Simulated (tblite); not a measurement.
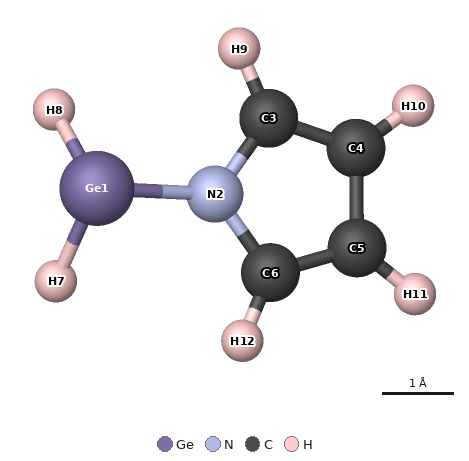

Figure 1. The structure as given in the input (ball-and-stick view, seen at a tilt; atoms are numbered from 1 in the order of the input). Sticks mark near contacts.

# C4H6GeN: frequency calculation

The run: frequency calculation of C4H6GeN, multiplicity 2. Method and program: GFN2-xTB harmonic vibrations, gas phase (tblite 0.8.0).

It belongs to a series of runs on one base structure; here: X = H replaced by N-pyrrolyl.

The input
```
{"job": {"kind": "ir", "xc": "GFN2-xTB", "basis": "xTB"}, "charge": 0, "multiplicity": 2}
Ge     2.295936     0.143821     0.696581
N      0.511930     0.034218     0.159869
C     -0.340317    -1.003146     0.424566
C     -1.607615    -0.655857     0.069717
C     -1.543667     0.680663    -0.416104
C     -0.241674     1.067072    -0.326996
H      2.812533     0.985878    -0.519568
H      2.701459    -1.319564     0.312377
H      0.040431    -1.924337     0.826055
H     -2.488357    -1.265081     0.133134
H     -2.365757     1.259401    -0.789904
H      0.226297     1.996246    -0.595756
```

The first line tells a small driver script what to run in tblite; the rest is the geometry in Å.

Hardware: 1 CPU thread, shared host.

Command:
```bash
OMP_NUM_THREADS=1 python <driver script> task.json out
```

Log
```
mode    cm-1     km/mol
  1     122.3      1.14
  2     138.2      1.59
  3     165.9      0.43
  4     307.0     20.82
  5     556.6     11.34
  6     563.8      0.00
  7     609.0     36.98
  8     620.3     28.89
  9     761.9      0.93
 10     763.1     63.91
 11     780.5    214.04
 12     806.4      2.40
 13     811.3     11.34
 14     831.7      0.07
 15     880.2     10.22
 16    1040.7      9.96
 17    1074.6      5.58
 18    1087.6     11.22
 19    1147.8      0.15
 20    1207.9     96.33
 21    1217.7      9.93
 22    1372.1     11.34
 23    1458.6     21.73
 24    1481.6    330.21
 25    1518.2     12.01
 26    1648.1    691.62
 27    3124.1     15.82
 28    3124.9     12.81
 29    3154.5     33.79
 30    3164.5     48.67
```

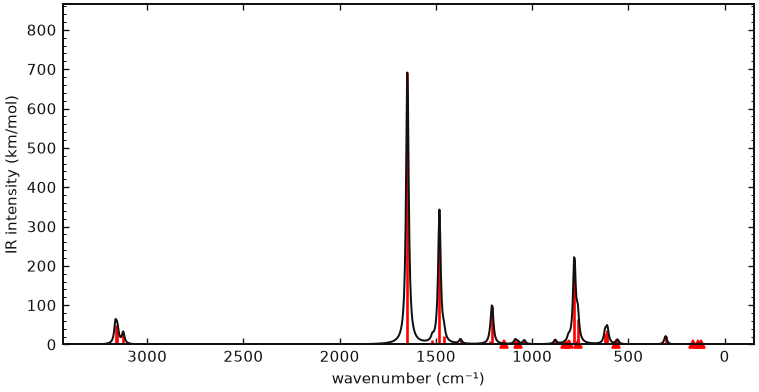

Figure 2. Harmonic infrared spectrum, unscaled: sticks (degenerate modes added up, dark ones marked on the axis) with a Lorentzian envelope of 16 cm⁻¹ full width, scaled to the tallest stick. 30 modes from 122 to 3164 cm⁻¹, none imaginary. The strongest line is at 1648 cm⁻¹ (692 km/mol).

Summary

```json
{"quantity": "outcome", "value": "converged"}
{"quantity": "total energy", "value": "−447.0401 eV"}
{"quantity": "zero-point energy", "value": "50.8090 kcal/mol"}
{"quantity": "peak memory", "value": "0.18 GiB"}
```

The GFN2-xTB harmonic vibrations run behind this (12 atoms in its input) took 0.28 s of wall time on one thread of Arm Neoverse V1. The machine was shared with other jobs, which can slow a run.
